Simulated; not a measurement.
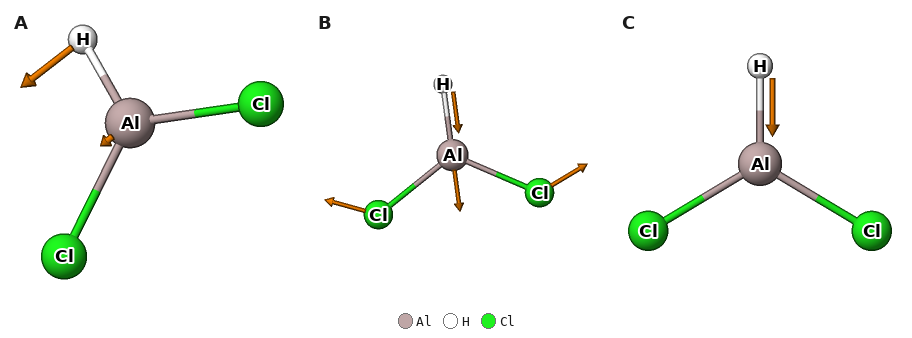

3 normal modes of one molecule or complex, as arrows. Harmonic vibrations computed with RKS PBE0-D4/def2-TZVP at a stationary point of the same level.

Match the panels to the wavenumbers 160 cm⁻¹, 585 cm⁻¹, 2012 cm⁻¹.

Answer. A: 585 cm⁻¹
B: 160 cm⁻¹, Cl–Al–Cl bending
C: 2012 cm⁻¹, Al–H stretching

The PBE0-D4/def2-TZVP vibrational analysis behind this (4 atoms in its input) needed 6 s on 4 threads of Arm Neoverse V1. The host was shared, and the program was a development build.
